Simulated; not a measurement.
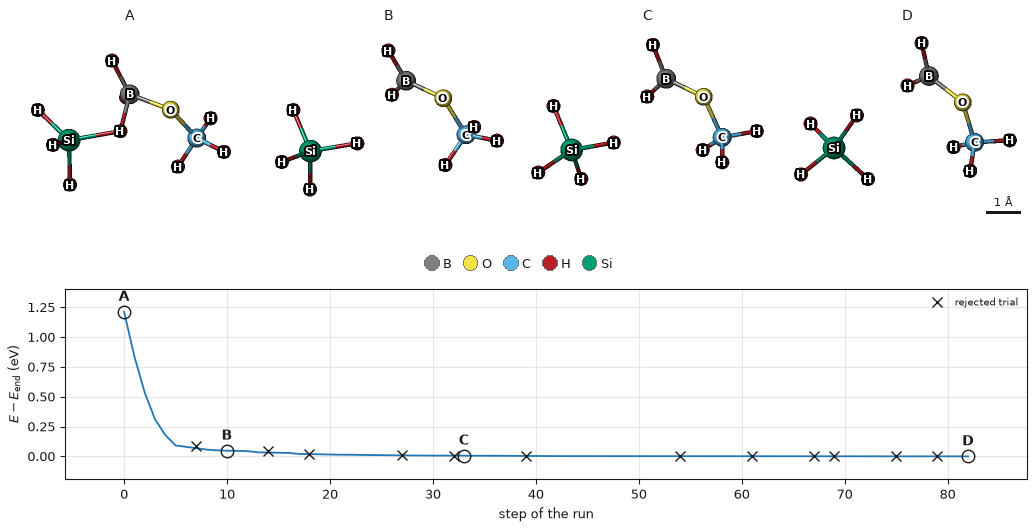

Frames of a relaxation of CH9BOSi (started from a transition state, displaced along its imaginary mode), marked on the history of the run. Style: ball-and-stick. Shown at a tilt.

Theory: RKS PBE0-D4/def2-TZVP.

The input:
```yaml
crystal:
  periodic: [false, false, false]
  atoms:
    - {symbol: B, position_ang: [-0.686365, -0.016193, 0.680487]}
    - {symbol: O, position_ang: [0.476712, 0.737235, 1.113820]}
    - {symbol: C, position_ang: [0.780226, 1.826047, 0.293886]}
    - {symbol: H, position_ang: [-1.221135, -0.728045, 1.521776]}
    - {symbol: H, position_ang: [-1.475420, 0.497799, -0.109514]}
    - {symbol: H, position_ang: [0.411598, -0.582517, 0.163421]}
    - {symbol: Si, position_ang: [-0.184770, -1.736003, -0.749422]}
    - {symbol: H, position_ang: [1.744124, 2.237087, 0.604068]}
    - {symbol: H, position_ang: [-0.005895, 2.576388, 0.415255]}
    - {symbol: H, position_ang: [0.846738, 1.579077, -0.783205]}
    - {symbol: H, position_ang: [0.660500, -2.835416, -0.234219]}
    - {symbol: H, position_ang: [-1.601866, -2.200729, -0.807114]}
    - {symbol: H, position_ang: [0.255554, -1.354730, -2.109240]}
basis:
  gaussian: {orbitals: def2-TZVP}
hamiltonian: {xc: pbe0, dispersion: d4}
relax: {f_tol: 0.005, max_steps: 200}
```

Launched with:
```bash
dft run in.yaml --threads 4 --pin off --events-out ev --progress --plain --max-ram 9574MiB
```

What happens along the run?

Over 70 accepted moves (82 points after the start) the energy falls by 1.211 eV. Largest force component: 1.2 eV/Å at the start, 0.0028 eV/Å at the end. The line search rejected the trial steps at points 7, 14, 18, 27, 32, 39, 54, 61 and more of the run, counted from 0. The atom that moves furthest after the best rigid fit is H6 (1.45 Å). By element the largest moves are H 1.45 Å, B 0.86 Å, O 0.55 Å, Si 0.44 Å, C 0.17 Å. Among the contacts that change: B1–H6 1.339 → 2.788 Å, B1–Si7 2.292 → 3.571 Å, B1–O2 1.452 → 1.339 Å, H6–Si7 1.587 → 1.486 Å. Bonds break, among them: B1–H6 (1.34 → 2.79 Å). Among the angles between lasting bonds that change: H6–Si7–H12 127.2° → 109.7°, H6–Si7–H11 97.2° → 109.2°, H4–B1–H5 113.8° → 122.7°. Among other motions, groups turn about O2–C3 by about 65°. From step 0 to 10: H11 moves most (1.03 Å), energy −1.164 eV. From step 10 to 33: H9 moves most (1.15 Å), energy −0.042 eV. From step 33 to 82: H13 moves most (1.03 Å), energy −0.006 eV.

Run time: a run of the PBE0-D4/def2-TZVP calculation behind this (13 atoms in its input) took 3.5 min of wall time on 4 threads of Arm Neoverse V1. The host was shared with other jobs. The program was a development build.
